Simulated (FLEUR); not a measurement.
# 2 ML Fe on Pt(111), 3 substrate layers: from one collinear state to anisotropy, part 2 of 2

One state of 2 ML Fe on Pt(111), 3 substrate layers is converged without symmetry. Force theorems then give its anisotropy.

FLEUR MaX-R8.1; PBE; all-electron FLAPW film, Dirac cores, scalar-relativistic bands.

So far. Step 2 (Reference state): After 75 cycles the largest moment stands at 2.86 μB.

## (5) Spin–orbit coupling, moments along z

Level of this step: PBE; all-electron FLAPW film, Dirac cores, scalar-relativistic bands with spin-orbit coupling (FLEUR).

Spin–orbit coupling ties the spins to the lattice and lets orbital moments form.

A new self-consistent run of the start ferro ++, with the moments along z. The k list default-1 (kpts.xml, not shown) is a Γ-centred 27×27×1 mesh.

inp.xml reads:

```
<?xml version="1.0" encoding="UTF-8" standalone="no"?>
<fleurInput fleurInputVersion="0.39">
   <comment>
      Fe2Pt3
   </comment>
   <calculationSetup>
      <cutoffs Kmax="3.68" Gmax="11.0" GmaxXC="11.0" numbands="180"/>
      <scfLoop itmax="150" minDistance="0.00002" maxIterBroyd="15" imix="Anderson" alpha="0.03" precondParam="0.0" spinf="2.0" sdNocoIR="T"/>
      <coreElectrons ctail="T" frcor="F" kcrel="0" coretail_lmax="0"/>
      <xcFunctional name="pbe" relativisticCorrections="F"/>
      <magnetism jspins="2"/>
      <soc l_soc="T" theta="0.0" phi="0.0" spav="F"/>
      <expertModes spex="0" secvar="F"/>
      <geometryOptimization l_f="F" forcealpha="1.0" forcemix="BFGS" epsdisp="0.00001" epsforce="0.00001"/>
      <ldaU l_linMix="F" mixParam="0.05" spinf="1.0"/>
   </calculationSetup>
   <cell>
      <bzIntegration valenceElectrons="80.0" mode="hist" fermiSmearingEnergy="0.00183747">
         <kPointListSelection listName="default-1"/>
         <xi:include xmlns:xi="http://www.w3.org/2001/XInclude" href="kpts.xml"> </xi:include>
      </bzIntegration>
      <xi:include xmlns:xi="http://www.w3.org/2001/XInclude" href="sym.xml"> </xi:include>
      <filmLattice scale="1.0" dVac="21.85" dTilda="24.35">
         <bravaisMatrixFilm>
            <row-1>    5.2403994645954279     0.0000000119619664</row-1>
            <row-2>   -2.6201997426439645     4.5383190563311446</row-2>
         </bravaisMatrixFilm>
         <vacuumEnergyParameters vacuum="1" spinUp="-.25" spinDown="-.25"/>
         <vacuumEnergyParameters vacuum="2" spinUp="-.25" spinDown="-.25"/>
      </filmLattice>
   </cell>
   <atomSpecies>
      <species name="Platinum (Pt)" element="Pt" atomicNumber="78">
         <mtSphere radius="2.49" gridPoints="823" logIncrement="0.016"/>
         <atomicCutoffs lmax="10" lnonsphr="8"/>
         <electronConfig flipSpins="F">
            <coreConfig>(1s1/2) (2s1/2) (2p1/2) (2p3/2) (3s1/2) (3p1/2) (3p3/2) (4s1/2) (3d3/2) (3d5/2) (4p1/2) (4p3/2) (5s1/2) (4d3/2) (4d5/2) (4f5/2) (4f7/2)</coreConfig>
            <valenceConfig>(5p1/2) (5p3/2) (6s1/2) (5d3/2) (5d5/2)</valenceConfig>
            <stateOccupation state="(6s1/2)" spinUp="0.500000" spinDown="0.500000"/>
            <stateOccupation state="(5d3/2)" spinUp="1.800000" spinDown="1.800000"/>
            <stateOccupation state="(5d5/2)" spinUp="2.700000" spinDown="2.700000"/>
         </electronConfig>
         <energyParameters s="6" p="6" d="5" f="5"/>
         <lo type="SCLO" l="1" n="5" eDeriv="0"/>
      </species>
      <species name="Iron (Fe) 2.800" element="Fe" atomicNumber="26">
         <mtSphere radius="2.23" gridPoints="737" logIncrement="0.016"/>
         <atomicCutoffs lmax="8" lnonsphr="6"/>
         <electronConfig flipSpins="F">
            <coreConfig>(1s1/2) (2s1/2) (2p1/2) (2p3/2)</coreConfig>
            <valenceConfig>(3s1/2) (3p1/2) (3p3/2) (4s1/2) (3d3/2) (3d5/2)</valenceConfig>
            <stateOccupation state="(3d3/2)" spinUp="1.4" spinDown="1.0"/>
            <stateOccupation state="(3d5/2)" spinUp="3.0" spinDown="0.6"/>
         </electronConfig>
         <energyParameters s="4" p="4" d="3" f="4"/>
         <lo type="SCLO" l="0" n="3" eDeriv="0"/>
         <lo type="SCLO" l="1" n="3" eDeriv="0"/>
      </species>
   </atomSpecies>
   <atomGroups>
      <atomGroup species="Platinum (Pt)">
         <filmPos label="                   1">.0000000000 .0000000000 -8.0356526676</filmPos>
         <force calculate="T" relaxXYZ="TTT"/>
      </atomGroup>
      <atomGroup species="Platinum (Pt)">
         <filmPos label="                   2">-1.000/3.000 1.000/3.000 -3.7569202354</filmPos>
         <force calculate="T" relaxXYZ="TTT"/>
      </atomGroup>
      <atomGroup species="Platinum (Pt)">
         <filmPos label="                   3">1.000/3.000 -1.000/3.000 .5217696694</filmPos>
         <force calculate="T" relaxXYZ="TTT"/>
      </atomGroup>
      <atomGroup species="Iron (Fe) 2.800">
         <filmPos label="                   4">.0000000000 .0000000000 4.4566248870</filmPos>
         <force calculate="T" relaxXYZ="TTT"/>
      </atomGroup>
      <atomGroup species="Iron (Fe) 2.800">
         <filmPos label="                   5">-1.000/3.000 1.000/3.000 8.0356526676</filmPos>
         <force calculate="T" relaxXYZ="TTT"/>
      </atomGroup>
   </atomGroups>
   <output dos="F" band="F" slice="F">
      <bandDOS minEnergy="-.5*Htr" maxEnergy="0.5*Htr" sigma="0.015" storeEVData="T"/>
      <plotting iplot="0" polar="F">
         <plot TwoD="T" vec1="  1.0  0.0  0.0" vec2="  0.0  1.0  0.0" vec3="  0.0  0.0  1.0" zero="  0.0  0.0 -0.5" file="plot"/>
      </plotting>
      <moessbauerParams electricFieldGradient="F" isomerShift="F" coreHyperfine="F" valenceHyperfine="F"/>
   </output>
</fleurInput>
```

crystal.txt reads:

```
Fe2Pt3
&input film=T cartesian=F /
2.77309997273  0.00000000633  0.00000000000
-1.38654999184  2.40157502045  0.00000000000
0.00000000000  0.00000000000  1.00000000000
1.8897261246
1.0 1.0 1.0

5
78 0.00000000000  0.00000000000  -8.03565266764
78 0.66666666667  0.33333333333  -3.75692023536
78 0.33333333333  0.66666666667  0.52176966944
26 0.00000000000  0.00000000000  4.45662488702 : 2.800
26 0.66666666667  0.33333333333  8.03565266764 : 2.800

&soc 0.0000000 0.0000000 /
&kpt div1=27 div2=27 div3=1 gamma=T /
```

Command:

```console
> OMP_NUM_THREADS=1 inpgen -f crystal.txt > inpgen.log  # inp.xml is then edited as shown
> OMP_NUM_THREADS=1 mpirun -n 4 fleur_MPI > fleur.log
```

Log:

```text
[banner, memory and clock lines left out]
Welcome to FLEUR        (www.flapw.de)
      MaX-Release 8.1          (www.max-centre.eu)

 ========== k-point set info ==========
 Selected k-point list: default-1
 k-point list type: mesh
 0 x 0 x 0
 Number of k points: 248

 [... set-up left out ...]
 Iteration:     1   Distance:      70.60199245 me/bohr^3
 Iteration:     2   Distance:     125.80456783 me/bohr^3
 Iteration:     3   Distance:      22.59578952 me/bohr^3
 Iteration:     4   Distance:      32.54360335 me/bohr^3
 Iteration:     5   Distance:      15.58152537 me/bohr^3
 Iteration:     6   Distance:      12.20355898 me/bohr^3
 Iteration:     7   Distance:      14.17391256 me/bohr^3
 Iteration:     8   Distance:      13.92800610 me/bohr^3
[... lines left out ...]
[... 41 iterations left out ...]
[... lines left out ...]
 Iteration:    56   Distance:       0.00159451 me/bohr^3
 Iteration:    57   Distance:       0.00114423 me/bohr^3
 Iteration:    58   Distance:       0.00521071 me/bohr^3
 Iteration:    59   Distance:       0.00214049 me/bohr^3
 Iteration:    60   Distance:       0.00100186 me/bohr^3
 Iteration:    61   Distance:       0.00077694 me/bohr^3

--- out.xml (last complete iteration) ---
<iteration numberForCurrentRun="   61" overallNumber="   61">
         [... left out ...]
         <bandgap value="0.0000003186" units="eV"/>
         <sumValenceSingleParticleEnergies value="-88.9922248644" units="Htr"/>
         <FermiEnergy value="-0.1563811538" units="Htr"/>
         [... left out ...]
         <magneticMomentsInMTSpheres units="muBohr">
            <globalMagMoment atomType="1" vec="0.00000   0.00000  -0.04332"/>
            <globalMagMoment atomType="2" vec="0.00000   0.00000  -0.00214"/>
            <globalMagMoment atomType="3" vec="0.00000   0.00000   0.23250"/>
            <globalMagMoment atomType="4" vec="0.00000   0.00000   2.84365"/>
            <globalMagMoment atomType="5" vec="0.00000   0.00000   2.86398"/>
         </magneticMomentsInMTSpheres>
         <orbitalMomentsInMTSpheres units="muBohr">
            <globalMagMoment atomType="1" vec="0.00000   0.00000  -0.01366"/>
            <globalMagMoment atomType="2" vec="0.00000   0.00000  -0.00369"/>
            <globalMagMoment atomType="3" vec="0.00000   0.00000   0.03881"/>
            <globalMagMoment atomType="4" vec="0.00000   0.00000   0.06893"/>
            <globalMagMoment atomType="5" vec="0.00000   0.00000   0.08781"/>
         </orbitalMomentsInMTSpheres>
         [... left out ...]
         <totalEnergy value="   -57885.8615001966" units="Htr">
            <sumOfEigenvalues value="   -35616.5420350003">
               <coreElectrons value="-35527.5498101359"/>
               <valenceElectrons value="-88.9922248644"/>
            </sumOfEigenvalues>
         [... left out ...]
            <freeEnergy value="-57885.8638017498"/>
            <extrapolationTo0K value="-57885.8626509732"/>
         </totalEnergy>
         <densityConvergence units="me/bohr^3">
            <chargeDensity spin="1" distance="0.0003644472"/>
            <chargeDensity spin="2" distance="0.0005406541"/>
            <overallChargeDensity distance="0.0004966125"/>
            <spinDensity distance="0.0007769384"/>
         </densityConvergence>
      </iteration>
```

It took 1.7 h on 4 MPI ranks of Arm Neoverse V1, shared host; peak memory 2.1 GiB.

The run was cut off at its time limit.

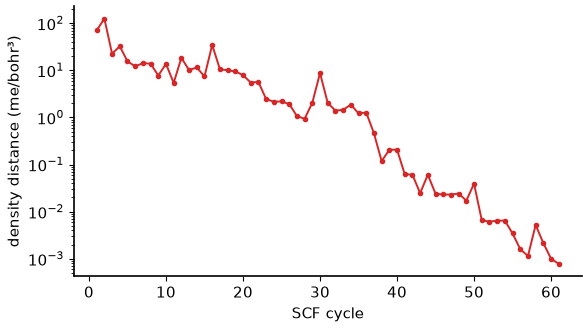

Distance of input and output densities by cycle.

After 61 cycles the density distance stands at 7.8e-4 me/bohr³, above the threshold of 2e-05.

## (6) Results

```yaml
reference_state: ferromagnetic
largest_sphere_moment: 2.86 μB
easy_direction_of_those_tried: not resolved
energy_along_x_less_z_force_theorem: 0.376 meV a primitive cell
```

What this shows: The lowest directions differ by less than these runs resolve; shape anisotropy is not included. The difference for the second direction goes from 0.85 meV (mesh 17×17×1, 160 states, 18 min of CPU time) to 0.38 meV (mesh 27×27×1, 160 states, 44 min), so it is not converged. The self-consistent run with spin–orbit coupling gave no result. The state was typed, and no other order was converged beside it, so it need not be the ground state. A substrate of 3 unrelaxed layers is a model; thickness and relaxation can move these numbers.

[Logs and program files are shortened in this print: banners, set-up blocks, solver, clock and traceback lines can be left out without a mark of their own.]

[Logs are printed without paths, hosts, clocks, repeated set-up lines and the standing remarks that a program may print on its own settings, such as how far it seeks lower states.]

[Hosts, paths, dates, database ids (printed as entryN), source tags and the programs' standing remarks are cut or masked in the printed files.]

[Where a cell is said to come from a database of computed structures, the database is the Materials Project.]
